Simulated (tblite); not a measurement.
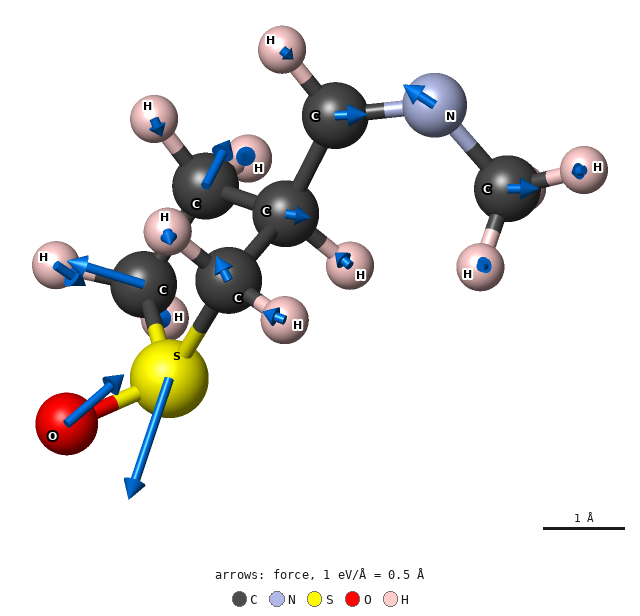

Starting geometry of C₆H₁₁NOS with the computed forces as blue arrows. A ball-and-stick model, seen from a free direction.

Computed with tblite, GFN2-xTB geometry optimisation, gas phase. 

### What follows when this structure is relaxed?

It isn't relaxed: the largest force vector, on the S atom, is 3.31 eV/Å. The final displacements have little in common with the starting forces (cosine between the two patterns 0.16). The atom that moves furthest after the best rigid fit is the O atom (1.17 Å). By element the largest moves are O 1.17 Å, H 0.60 Å, S 0.52 Å, C 0.25 Å, N 0.06 Å. Near-neighbour distances that change, for instance: O–S 1.508 → 1.462 Å, C–S 1.829 → 1.870 Å, C–H 1.123 → 1.087 Å, C–C 1.498 → 1.515 Å. Among the angles between lasting bonds that change: C–C–S 97.7° → 108.5°, S–C–H 111.7° → 105.1°, O–S–C 111.5° → 105.5°. Among other motions, torsion angles change about C–S by about 45°, C–C by about 35°, C–S by about 35°. The energy falls by 54.0 kJ/mol in 100 geometry steps. The run took 0.94 s on 1 thread of Arm Neoverse V1, with other jobs on the host.
